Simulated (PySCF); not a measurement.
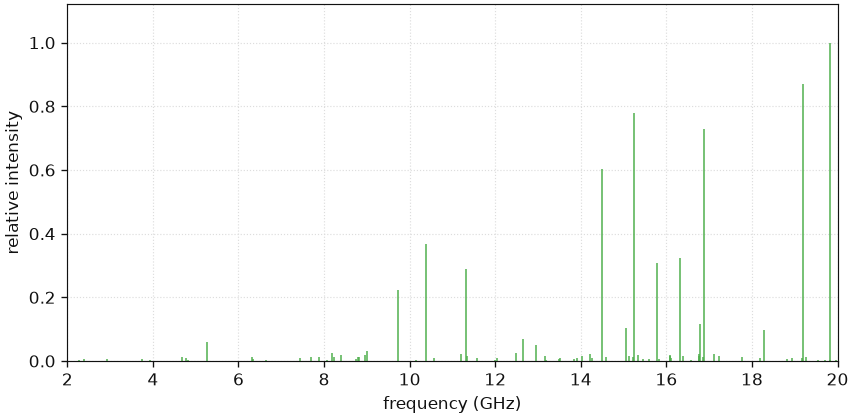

CH₄N₂OSi, SMILES N#C[Si@H](N)O. Simulated rotational absorption lines between 2 and 20 GHz at 1.5 K: rigid rotor with the equilibrium constants and dipole of one optimised conformer (PBE0-D3(BJ)/def2-SVP, PySCF 2.14.0), commonest isotopes; no centrifugal distortion, hyperfine structure, internal rotation or nuclear-spin weights; lines within 1 MHz of each other are summed.

What are the rotational constants, and what kind of rotor is it?

Answer. Rotational constants A, B, C = 5.965, 3.029, 2.230 GHz; Ray's κ = −0.57, an asymmetric top on the prolate side.

Which dipole components drive the lines?

Answer.
|μa|, |μb|, |μc| = 3.47, 1.45, 1.51 D; a-type lines carry 84 % of the intensity in this range.

Known limits of this run: coarse grid, loose stop and no frequency check, small forces are noise and the end may be a saddle.

The PBE0-D3(BJ)/def2-SVP geometry optimisation behind this (9 atoms in its input) took 57 s of wall time on one thread of Arm Neoverse V2, with a peak memory of 0.39 GiB. The host was shared with other jobs, which can slow a run.
